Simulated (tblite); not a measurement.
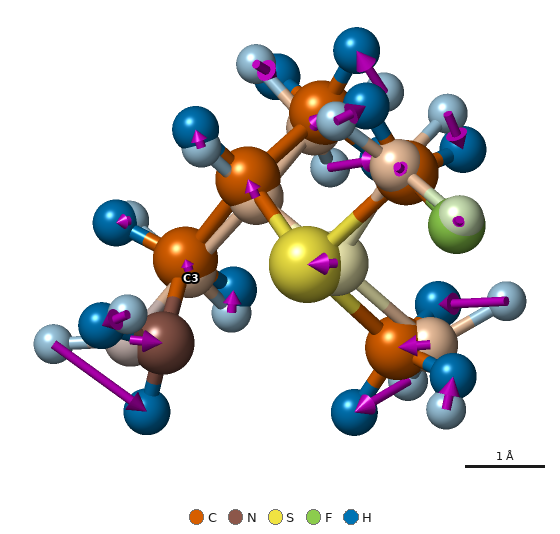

This is a relaxation of C₅H₁₃FNS (charge +1). The starting structure is drawn faded, the final one solid; purple arrows show the displacements, at their true length. The two geometries are superimposed by the best rigid fit.

The picture is a ball-and-stick view, seen at a tilt.

Method: GFN2-xTB geometry optimisation, gas phase (tblite 0.8.0). 

### Atoms of which element are displaced furthest, and by how much?

Hydrogen: up to 1.48 Å, against 0.42 Å for nitrogen.

### What happened in the run?

Over 132 geometry steps the energy falls by 134.6 kJ/mol. The largest move after the best rigid fit is that of an H atom, 1.48 Å. By element the largest moves are H 1.48 Å, N 0.42 Å, C 0.42 Å, S 0.41 Å, F 0.13 Å. Near-neighbour distances that change, for instance: N–S 3.010 → 2.411 Å, C–S 1.763 → 1.869 Å, C–S 1.788 → 1.861 Å, C–S 1.747 → 1.805 Å. Bond angles that change, for instance: C–S–C 109.9° → 96.7°, C–C–S 112.6° → 100.8°, C–S–C 114.9° → 105.2°. Among other motions, groups turn about C–N by about 60°, C–S by about 40°, C–C by about 35°. Cost: 1 s on 1 thread of Arm Neoverse V1, on a shared host.
